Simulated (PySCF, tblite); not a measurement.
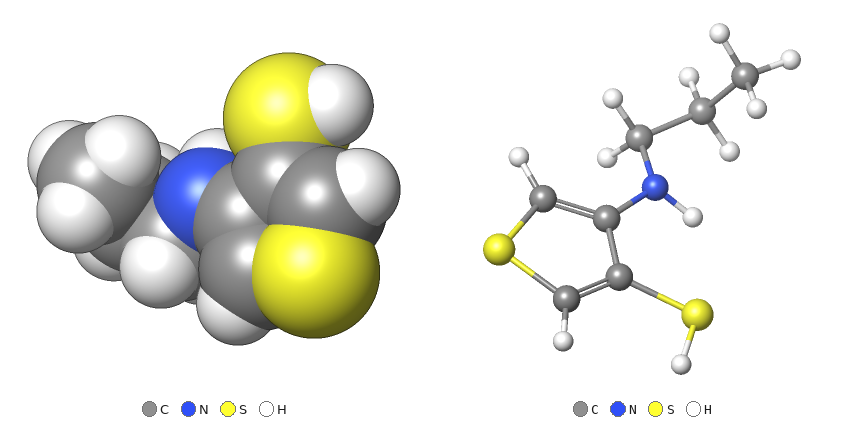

The same structure drawn twice, from different directions.

The geometry was computed by an optimisation with GFN2-xTB. A GFN2-xTB frequency run at this geometry shows a minimum.

Question: What is the molecular formula?

Answer: C₇H₁₁NS₂, 21 atoms: 7 carbon, 11 hydrogen, 1 nitrogen and 2 sulfur.

Question: Describe its rings.

Answer: Independent rings (smallest set): 1 of 5 members, 1 of them aromatic.

More results for the same structure follow; atom numbers are the same in all pictures, views and colours differ.

## Shape

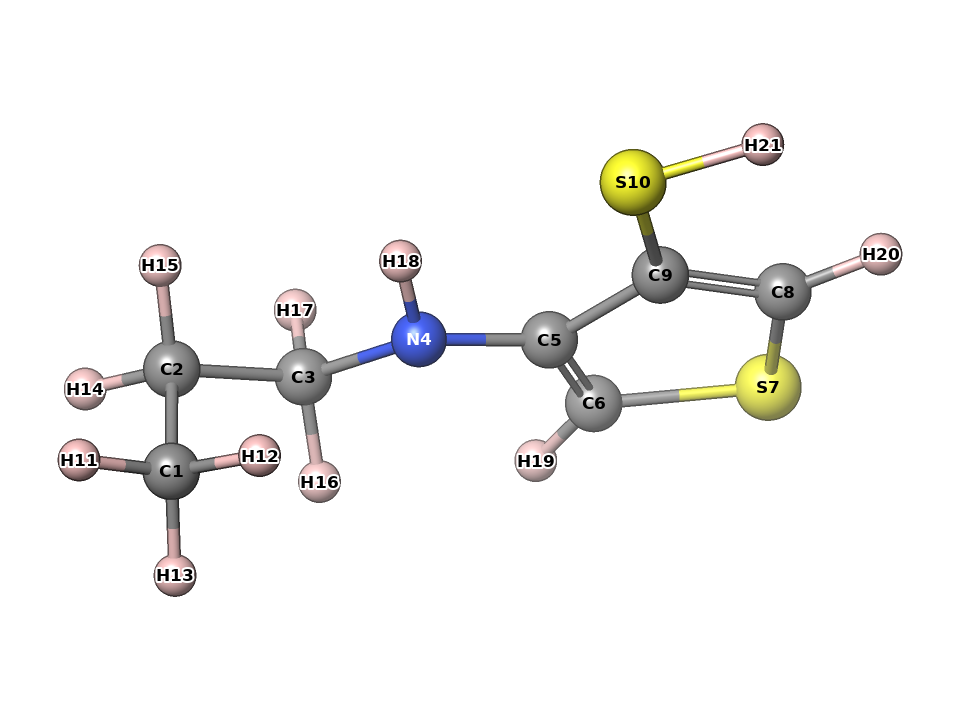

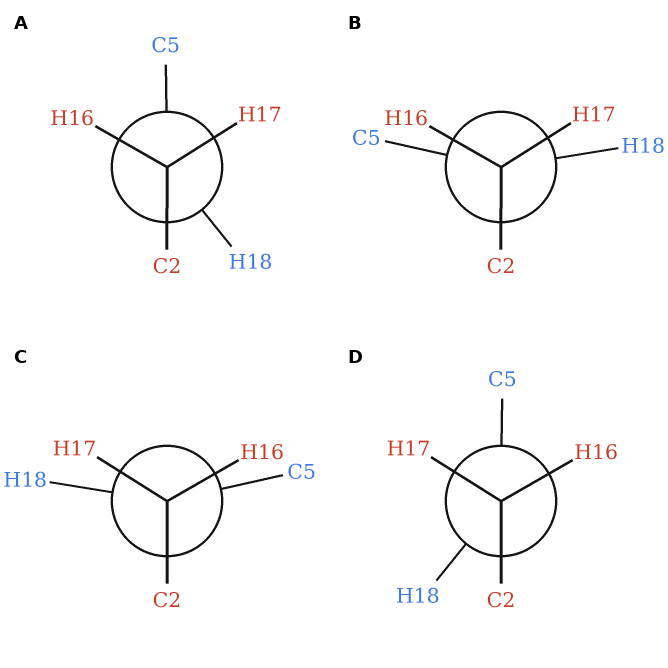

Atoms fade into the background with distance from the viewer. Bonds that would overlap in a projection are set slightly apart. A GFN2-xTB frequency run at this geometry shows a minimum.

Question: Which Newman projection shows the view along C3–N4, with C3 in front?

Answer: A. The torsion angle C2–C3–N4–C5 is 179°, antiperiplanar (anti).

## NMR shielding

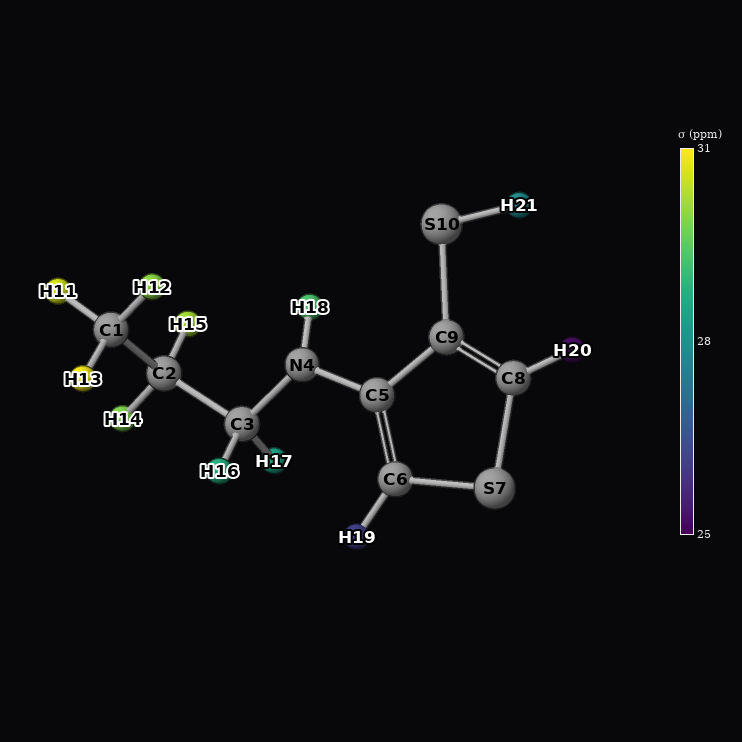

Atoms are coloured by their isotropic NMR shieldings (H only, the others grey). A GFN2-xTB frequency run at this geometry shows a minimum. Method: GIAO PBE0/pcSseg-1 NMR shielding, non-relativistic, gas phase (PySCF 2.14.0).

Question: Which H atom is the most shielded (lowest chemical shift)?

Answer: H13 (30.85 ppm).

Question: Which H atom is the least shielded (highest chemical shift)?

Answer: H20 (25.21 ppm).

Question: How wide is the range of H shifts?

Answer: 5.64 ppm.

Give the isotropic NMR shieldings of the H atoms atom by atom.

```tsv
atom	σ (ppm)
H11	30.59
H12	29.95
H13	30.85
H14	29.87
H15	30.19
H16	28.76
H17	28.44
H18	29.30
H19	26.12
H20	25.21
H21	27.88
```

## Dipole moment

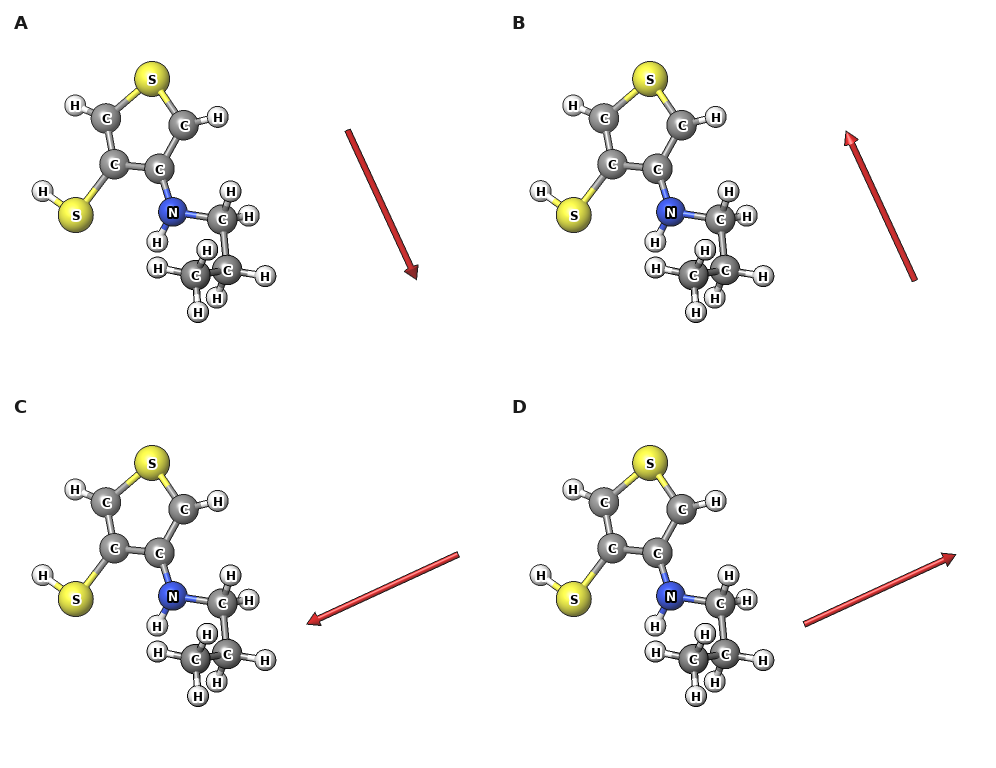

The same molecule four times, each with an arrow. A GFN2-xTB frequency run at this geometry shows a minimum. Level of theory: PBE0/pcSseg-1, gas phase (PySCF 2.14.0).

Question: Which arrow points along the dipole moment, from the negative to the positive end?

Answer: A. The dipole moment is 1.14 D.

## Ring current

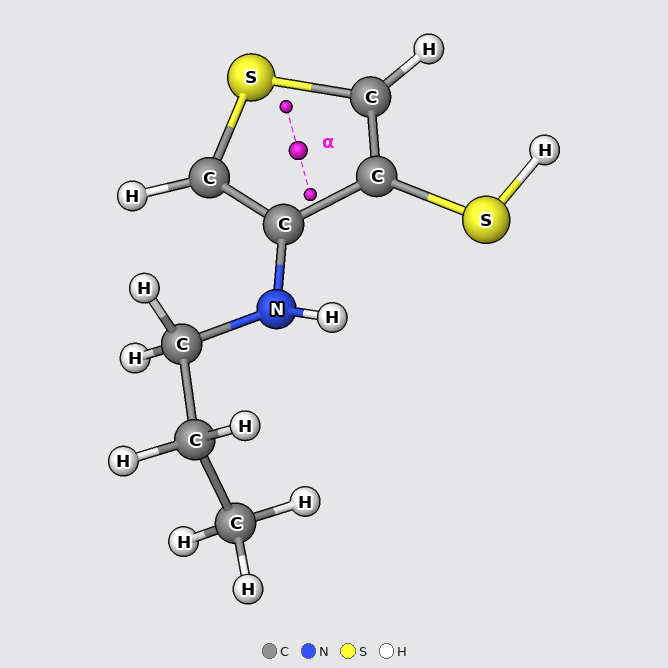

The small points mark where nucleus-independent chemical shifts (NICS) were computed: at the centre of each lettered ring and 1 Å above and below it. A GFN2-xTB frequency run at this geometry shows a minimum. Properties computed with GIAO PBE0/pcSseg-1 NMR shielding, non-relativistic, gas phase (PySCF 2.14.0).

Give NICS(0), NICS(1) and the out-of-plane component NICS(1)zz for each ring (means of the two sides).

```
ring  members  NICS(0)  NICS(1)  NICS(1)zz
   α      C4S    −13.0    −10.2      −22.1
```

Values in ppm.

Question: What do the values say about the ring currents?

Answer: Ring α: diatropic, as in an aromatic ring. NICS is one index among several.

Wall time with 21 atoms in the input: PBE0/pcSseg-1 NMR shielding in PySCF, 95 s, on one thread of Intel Xeon at 2.7 GHz. The hosts were shared, so the times are rough.
